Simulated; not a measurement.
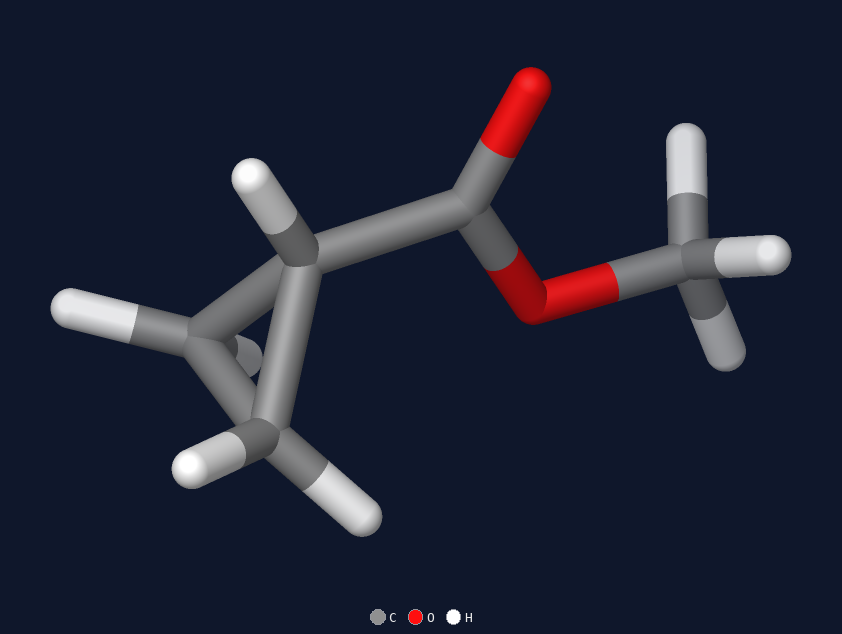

The structure as it stands in the input.

Input file:

```yaml
crystal:
  periodic: [false, false, false]
  atoms:
    - {symbol: C, position_ang: [-0.729503, -0.775399, 2.244037]}
    - {symbol: O, position_ang: [-0.379499, -0.120984, 1.031194]}
    - {symbol: C, position_ang: [0.139654, -0.917237, 0.081703]}
    - {symbol: O, position_ang: [0.302212, -2.099812, 0.232685]}
    - {symbol: C, position_ang: [0.481822, -0.179270, -1.150120]}
    - {symbol: C, position_ang: [-0.366193, 0.981973, -1.605264]}
    - {symbol: C, position_ang: [0.995453, 1.236791, -1.074417]}
    - {symbol: H, position_ang: [-1.125245, -0.000679, 2.897404]}
    - {symbol: H, position_ang: [0.146088, -1.244249, 2.695296]}
    - {symbol: H, position_ang: [-1.482980, -1.543461, 2.063653]}
    - {symbol: H, position_ang: [0.899037, -0.825449, -1.910136]}
    - {symbol: H, position_ang: [-1.208540, 1.244852, -0.979767]}
    - {symbol: H, position_ang: [-0.534492, 1.068122, -2.670948]}
    - {symbol: H, position_ang: [1.078624, 1.672864, -0.088098]}
    - {symbol: H, position_ang: [1.783576, 1.501926, -1.767232]}
basis:
  gaussian: {orbitals: def2-SVP}
magnetization: {spin_polarized: true, initial_magnetization: 0}
hamiltonian: {xc: {name: PBE}, dispersion: d4}
md: {timestep: 1 fs, n_steps: 20, ensemble: nve, temperature: 700, initial_velocities: maxwell_boltzmann, seed: 824}
```

It was started with:

```sh
dft run in.yaml --threads 2 --pin off --events-out ev --progress --plain --max-ram 22528MiB --backend cpu
```

Result (its end):

```
mean field -9390.00597527 eV, -345.0763548165 hartree, gradient 2.5e-5 eV, S^2 0.000000; 1 other end points of the search recorded, 0 dependent functions left out
the calculation of the forces begins
reference -9390.00601279 eV, -345.0763561953 hartree; 27, 27 occupied and 111, 111 virtual orbitals, 1540 factors
md step    20: t =    20.00 fs  T =   253.2 K  F+E_penalty+E_count = -9390.31023863 eV  E_kin = 0.425453 eV  conserved = -9389.88478600 eV  (35 SCF iters, 3 dispersion substeps)
Total energy: -9390.31027615 eV, -345.0875376676 hartree
Atom 0 at    -0.704506    -0.779657     2.175826 Å, force     1.578040     1.788992     0.374193 eV/Å
Atom 1 at    -0.360616    -0.033797     0.977692 Å, force    -0.059169    -2.399589    -0.159469 eV/Å
Atom 2 at     0.125256    -0.961431     0.009614 Å, force     0.070349     0.464788     1.478935 eV/Å
Atom 3 at     0.312531    -2.123081     0.338812 Å, force    -0.135424     0.547808    -1.049404 eV/Å
Atom 4 at     0.460378    -0.235066    -1.237153 Å, force     0.482881     1.410331    -0.877399 eV/Å
Atom 5 at    -0.410567     1.007272    -1.609287 Å, force     2.111317    -0.565300     2.213497 eV/Å
Atom 6 at     1.005168     1.227219    -0.946597 Å, force    -4.683219    -2.708156     0.294222 eV/Å
Atom 7 at    -0.957031    -0.008440     2.877666 Å, force    -0.940879     0.857702     0.684412 eV/Å
Atom 8 at     0.127888    -1.264757     2.700934 Å, force     0.791494    -0.295775    -0.464790 eV/Å
Atom 9 at    -1.442507    -1.529918     2.080886 Å, force    -1.514057    -1.029320    -0.603492 eV/Å
Atom 10 at     0.927825    -0.850179    -2.042298 Å, force    -0.189087     0.263346     0.406830 eV/Å
Atom 11 at    -1.288326     1.083644    -0.969392 Å, force    -0.231837     0.305098     0.320772 eV/Å
Atom 12 at    -0.573204     1.363869    -2.609948 Å, force     0.169993    -0.117369    -1.060313 eV/Å
Atom 13 at     1.093012     1.475187     0.089010 Å, force    -0.322641     0.228113     1.113239 eV/Å
Atom 14 at     1.747126     1.644815    -1.488251 Å, force     2.872240     1.249332    -2.671234 eV/Å
Dipole moment:    -0.052657     0.351870    -0.057800 e Å
```

The calculation finished and met its thresholds.

Timing: the run behind this (15 atoms in its input) needed 79 s of wall time on 2 threads of AMD EPYC 7R13. The host was shared with other jobs. The program was a development build.
